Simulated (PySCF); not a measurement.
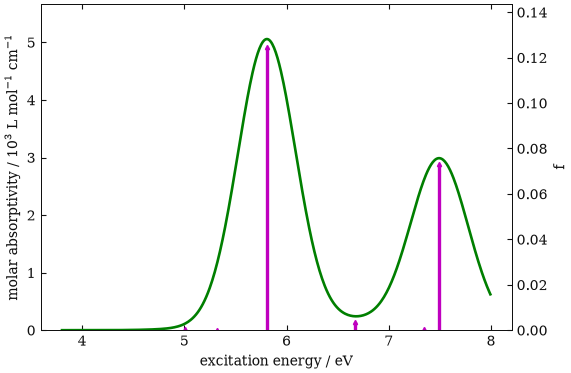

Computed absorption of C₂H₅Al, SMILES C=[CH][AlH2], singlet. Vertical TDDFT excitations, PBE0/def2-SVPD with PySCF 2.14.0, at a GFN2-xTB geometry (no frequency check), gas phase. The lowest 6 singlet states are shown; each is broadened by a Gaussian of 1/e half-width 0.40 eV. Sticks give oscillator strengths (right axis).

Question: Which of the computed transitions is the brightest, and what character does the calculation give it?

Answer: S3 at 5.81 eV (213 nm), f = 0.125, mainly HOMO−1 → LUMO (95 %).

Question: Where is the maximum of the broadened curve, and how high is it?

Answer: At about 5.8 eV (213 nm), with ε near 5100 L mol⁻¹ cm⁻¹.

Question: List the transitions behind the spectrum.

Answer:
| state | E (eV) | λ (nm) | f | main character |
| --- | --- | --- | --- | --- |
| S1 | 5.00 | 248 | 0.001 | HOMO → LUMO (99 %) |
| S2 | 5.31 | 233 | 0.000 | HOMO−2 → LUMO (99 %) |
| S3 | 5.81 | 213 | 0.125 | HOMO−1 → LUMO (95 %) |
| S4 | 6.67 | 186 | 0.004 | HOMO → LUMO+1 (90 %) |
| S5 | 7.34 | 169 | 0.001 | HOMO−2 → LUMO+1 (91 %) |
| S6 | 7.49 | 165 | 0.073 | HOMO → LUMO+2 (40 %) |

Known limits of this run: the tight-binding geometry is rougher than a DFT one and adds to the error; core orbitals are frozen in the response.

Timing: the TDDFT PBE0/def2-SVPD run behind this (8 atoms in its input) needed 3.4 s on one thread of Arm Neoverse V1, with a peak memory of 0.5 GiB. The host was shared with other jobs.
